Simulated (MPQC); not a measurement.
# One shape, several levels: BH2Cl (SMILES [H]B([H])Cl)

Wanted: a comparison of 6 runs (HF/def2-SVP, PBE0/def2-SVP, SVWN5/pcseg-1, BP86/def2-TZVP, MP2/def2-SVP, MP2/pcseg-2) of BH2Cl. 

The results are computed with MPQC 2.3.1.

**1. The structure to begin with**

The species is BH2Cl (4 atoms), meant as a singlet with charge 0. SMILES: `[H]B([H])Cl`. The coordinates come from a GFN2-xTB relaxation.

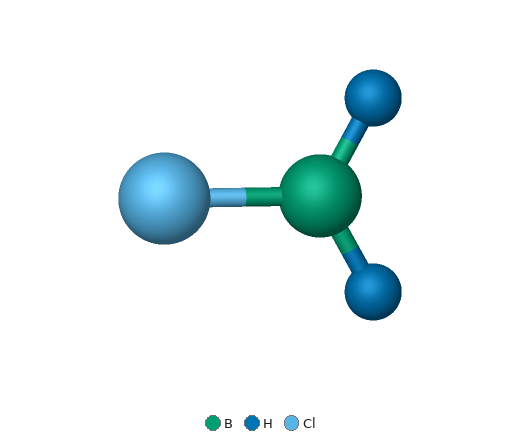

The structure, seen from a chosen angle (boron teal, hydrogen blue, chlorine blue).

**2. Energy and gradient at HF/def2-SVP (run 1)**

Input file mol.in:

```
molecule<Molecule>: (
  symmetry = c1
  unit = angstrom
  { atoms geometry } = {
    B  [ 0.069310       0.114420      -0.000410 ]
    H  [ 1.240090       0.070720       0.015540 ]
    H  [ -0.512130       1.131590      -0.018950 ]
    Cl [ -0.797280      -1.316740       0.003830 ]
  }
)
basis<GaussianBasisSet>: (
  name = "def2-SVP"
  molecule = $:molecule
  basisdir = "."
  puream = yes
)
mpqc: (
  checkpoint = no
  savestate = no
  restart = no
  do_energy = yes
  do_gradient = yes
  optimize = no
  mole<CLHF>: (
    molecule = $:molecule
    basis = $:basis
    total_charge = 0
    memory = 1000000000
    print_evals = yes
    print_npa = yes
    maxiter = 120
    value_accuracy = 1e-08
    guess_wavefunction<CLHF>: (
      molecule = $:molecule
      total_charge = 0
      memory = 1000000000
      value_accuracy = 1e-3
      basis<GaussianBasisSet>: (
        name = "STO-3G"
        molecule = $:molecule
      )
    )
  )
)
```

The basis set def2-SVP is read from a file made from the Basis Set Exchange's data (not shown).

Started as:

```console
mpqc mol.in > mol.out
```

The program printed:

```text
MPQC: Massively Parallel Quantum Chemistry
[...]
      CLSCF::init: total charge = 0
[...]
      nbasis = 16
[...]
      iter     1 energy = -479.8718383652 delta = 5.73661e-01
[...]
  LUMO is    13   A =   0.083189
  total scf energy = -485.2012724076
[...]
Value of the MolecularEnergy: -485.2012724076
  Gradient of the MolecularEnergy:
      1   -0.0182346441
      2   -0.0301852124
      3    0.0000667076
      4   -0.0119718605
      5   -0.0001154084
      6   -0.0001471936
      7    0.0054252839
      8   -0.0106293268
      9    0.0001950415
     10    0.0247812206
     11    0.0409299476
     12   -0.0001145555
[...]
      symmetry = c1
[...]
```

Run time: 0.93 s. Hardware: 1 thread of Arm Neoverse V1, shared host; peak memory 0.081 GiB.

**3. Energy and gradient at PBE0/def2-SVP (run 2)**

Input file input.in:

```
% emacs should use -*- KeyVal -*- mode
molecule<Molecule>: (
    symmetry = c1
    unit = angstrom
    { atoms geometry } = {
        B  [ 0.069310     0.114420    -0.000410 ]
        H  [ 1.240090     0.070720     0.015540 ]
        H  [ -0.512130     1.131590    -0.018950 ]
        Cl [ -0.797280    -1.316740     0.003830 ]
    }
)
basis<GaussianBasisSet>: (
    name = "def2-SVP"
    molecule = $:molecule
    basisdir = "."
    puream = yes
)
mpqc: (
    checkpoint = no
    savestate = no
    restart = no
    do_energy = yes
    do_gradient = yes
    optimize = no
    mole<CLKS>: (
        molecule = $:molecule
        basis = $:basis
        total_charge = 0
        memory = 1000000000
        print_evals = yes
        print_npa = yes
        maxiter = 120
        value_accuracy = 1e-08
        functional<SumDenFunctional>: (
            a0 = 0.25
            coefs = [ 0.75 1 ]
            funcs: [ <PBEXFunctional>: () <PBECFunctional>: () ]
        )
        integrator<RadialAngularIntegrator>: ( grid = xfine )
        guess_wavefunction<CLHF>: (
            molecule = $:molecule
            total_charge = 0
            memory = 1000000000
            value_accuracy = 1e-3
            basis<GaussianBasisSet>: (
                name = "STO-2G"
                molecule = $:molecule
            )
        )
    )
)
```

The basis set def2-SVP is read from a file made from the Basis Set Exchange's data (not shown).

Started as:

```console
mpqc input.in > input.out
```

The program printed:

```text
MPQC: Massively Parallel Quantum Chemistry
[...]
      CLSCF::init: total charge = 0
[...]
      nbasis = 16
[...]
      iter     1 energy = -466.8302031690 delta = 5.79093e-01
[...]
  Integrated electron density error = 0.000366912729
  iter     1 energy = -485.6686479206 delta = 2.08481e-01
  Integrated electron density error = -0.000058076049
  iter     2 energy = -485.8833545986 delta = 5.02966e-02
[...]
  Integrated electron density error = 0.000000415103
  iter     9 energy = -485.9056227883 delta = 1.06755e-06
  Integrated electron density error = 0.000000415103
  iter    10 energy = -485.9056227883 delta = 3.46734e-07
  Integrated electron density error = 0.000000415113
  iter    11 energy = -485.9056227883 delta = 2.31214e-08
[...]
  LUMO is    13   A =  -0.054730
  total scf energy = -485.9056227883
[...]
  Integrated electron density error = 0.000000411534
  Total Gradient:
[...]
Value of the MolecularEnergy: -485.9056227883
  Gradient of the MolecularEnergy:
      1   -0.0111876123
      2   -0.0185419084
      3    0.0000366174
      4   -0.0168365041
      5    0.0010295256
      6   -0.0002251660
      7    0.0086954289
      8   -0.0144096003
      9    0.0002771831
     10    0.0193286875
     11    0.0319219832
     12   -0.0000886345
[...]
        symmetry = c1
[...]
```

Wall time 9.6 s (1 thread of Arm Neoverse V1, shared host); peak memory 0.081 GiB.

Runs 3 to 5 aren't shown in full; the table further down has their settings and results.

**4. Energy and gradient at MP2/pcseg-2 (run 6)**

Input file mol.in:

```
molecule<Molecule>: (
    symmetry = c1
    unit = bohr
    { atoms geometry } = {
        B  [ 0.13097692   0.21622246  -0.00077479 ]
        H  [ 2.34343047   0.13364143   0.02936634 ]
        H  [ -0.96778544   2.13839519  -0.03581031 ]
        Cl [ -1.50664084  -2.48827798   0.00723765 ]
    }
)
basis<GaussianBasisSet>: (
    name = "pcseg-2"
    molecule = $:molecule
    basisdir = "."
    puream = yes
)
mpqc: (
    checkpoint = no
    savestate = no
    restart = no
    do_energy = yes
    do_gradient = yes
    optimize = no
    mole<MBPT2>: (
        molecule = $:molecule
        basis = $:basis
        memory = 1000000000
        method = mp
        nfzc = 6
        reference<CLHF>: (
            molecule = $:molecule
            basis = $:basis
            total_charge = 0
            memory = 1000000000
            print_evals = yes
            maxiter = 120
            value_accuracy = 1e-08
            guess_wavefunction<CLHF>: (
                molecule = $:molecule
                total_charge = 0
                memory = 1000000000
                value_accuracy = 1e-3
                basis<GaussianBasisSet>: (
                    name = "3-21G"
                    molecule = $:molecule
                )
            )
        )
    )
)
```

The basis set pcseg-2 is read from a file made from the Basis Set Exchange's data (not shown).

Started as:

```console
mpqc mol.in > mol.out
```

The program printed:

```text
MPQC: Massively Parallel Quantum Chemistry
[...]
      CLSCF::init: total charge = 0
[...]
      nbasis = 26
[...]
      iter     1 energy = -482.5438592998 delta = 3.03665e-01
[...]
  LUMO is    13   A =   0.063708
  total scf energy = -485.3870905246
[...]
  MP2 correlation energy [au]:         -0.283737508030
  MP2 energy [au]:                   -485.670828032656
[...]
Value of the MolecularEnergy: -485.6708280327
  Gradient of the MolecularEnergy:
      1   -0.0139028583
      2   -0.0230257250
      3    0.0000468012
      4   -0.0061471974
      5    0.0002452865
      6   -0.0000751561
      7    0.0030468581
      8   -0.0053037617
      9    0.0001056300
     10    0.0170031976
     11    0.0280842001
     12   -0.0000772751
[...]
        symmetry = c1
[...]
```

Run time: 38 s. Hardware: 1 thread of Arm Neoverse V1, shared host; peak memory 0.49 GiB.

**5. All runs side by side**

```csv
run,level,starting guess,integration grid,energy (Eh),HOMO energy (eV),LUMO energy (eV),HOMO–LUMO gap (eV),wall time
1,HF/def2-SVP,STO-3G,–,-485.201272,-11.79,2.26,14.06,0.93 s
2,PBE0/def2-SVP,STO-2G,xfine,-485.905623,-8.45,-1.49,6.96,9.6 s
3,SVWN5/pcseg-1,STO-3G,xfine,-484.447605,-7.27,-2.96,4.31,5.1 s
4,BP86/def2-TZVP,STO-3G,xfine,-486.323709,-7.29,-2.74,4.55,39 s
5,MP2/def2-SVP,STO-2G,–,-485.423492,-11.79,2.26,14.06,2.4 s
6,MP2/pcseg-2,3-21G,–,-485.670828,-11.90,1.73,13.63,38 s
```

**6. Outcome**

```
                                          quantity          value
                               run 6: total energy  -485.67083 Eh
        run 6: HOMO energy (Hartree–Fock orbitals)      -11.90 eV
        run 6: LUMO energy (Hartree–Fock orbitals)        1.73 eV
      run 6: HOMO–LUMO gap (Hartree–Fock orbitals)       13.63 eV
run 6: correlation energy (6 core orbitals frozen)     -283.7 mEh
                   run 6: largest force on an atom     1.688 eV/Å
```

**Reading.** Over runs 1, 2, 3, 4 the HOMO–LUMO gap runs from 4.31 eV (SVWN5/pcseg-1) to 14.06 eV (HF/def2-SVP). The two ends differ in method and basis. Totals of different functionals can't be ranked against each other. All runs together took 95 s, the longest 39 s.
